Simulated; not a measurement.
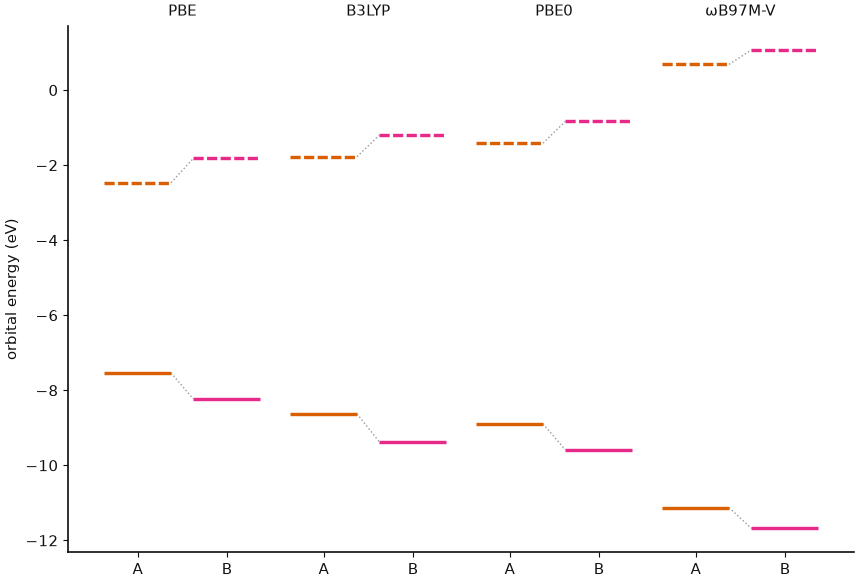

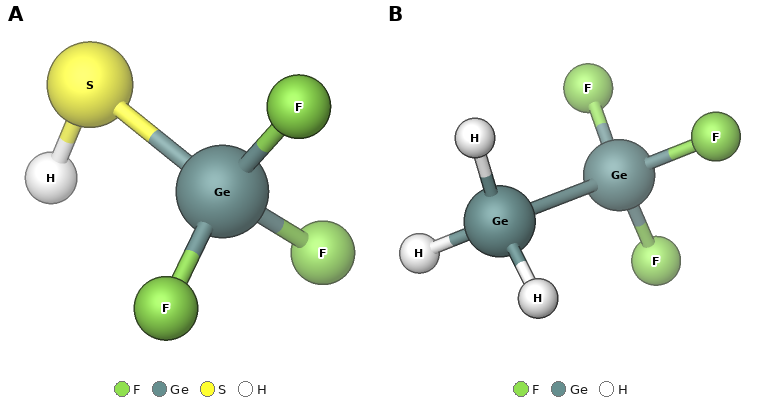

One change: A, GeHSF₃ (SMILES [F][Ge]([F])([F])[SH]), becomes B, Ge₂H₃F₃ (SMILES [F][Ge]([F])([F])[GeH3]). SH on Ge is replaced by GeH₃. HOMO (solid) and LUMO (dashed) computed in def2-TZVPP at PBE0-D4/def2-TZVP geometries, both minima by their frequencies, gas phase. Empty levels above zero depend strongly on the basis.

**What does the change do to HOMO and LUMO?**

PBE: the HOMO falls by 0.69 eV, the LUMO rises by 0.64 eV, and the separation goes from 5.07 to 6.41 eV. B3LYP: the HOMO falls by 0.75 eV, the LUMO rises by 0.57 eV, and the separation goes from 6.85 to 8.18 eV. PBE0: the HOMO falls by 0.70 eV, the LUMO rises by 0.58 eV, and the separation goes from 7.48 to 8.76 eV. ωB97M-V: the HOMO falls by 0.56 eV, the LUMO rises by 0.38 eV, and the separation goes from 11.81 to 12.75 eV.

**Do the functionals agree on the effect?**

They agree on the direction for both levels; the HOMO shift lies between −0.75 and −0.56 eV and the LUMO shift between 0.38 and 0.64 eV, while the separations themselves differ by up to 6.7 eV between functionals.
